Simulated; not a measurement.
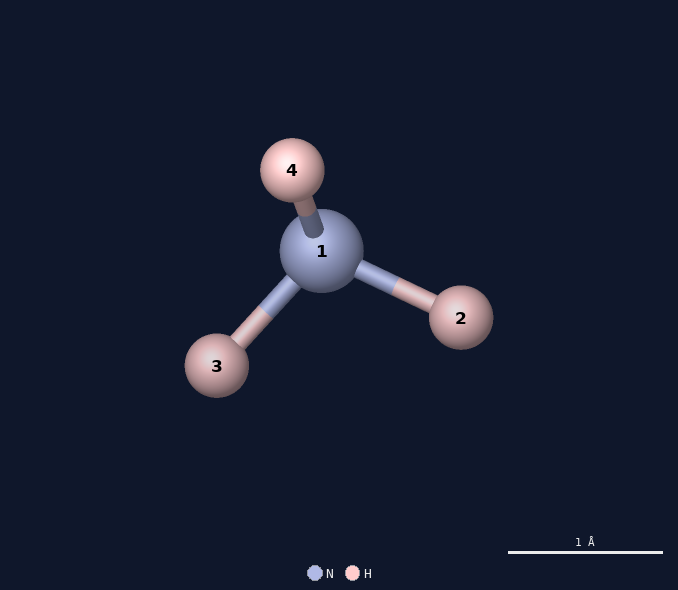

The geometry was computed by an optimisation with PBE0-D4/def2-TZVP.

List the bonds and their lengths.

```json
{"bond": "N1–H2", "length (Å)": "1.013"}
{"bond": "N1–H3", "length (Å)": "1.013"}
{"bond": "N1–H4", "length (Å)": "1.013"}
```

Timing: the PBE0-D4/def2-TZVP relaxation behind this (4 atoms in its input) needed 0.55 s of wall time on 8 threads of Arm Neoverse V2. The host was shared with other jobs. The program was a development build.
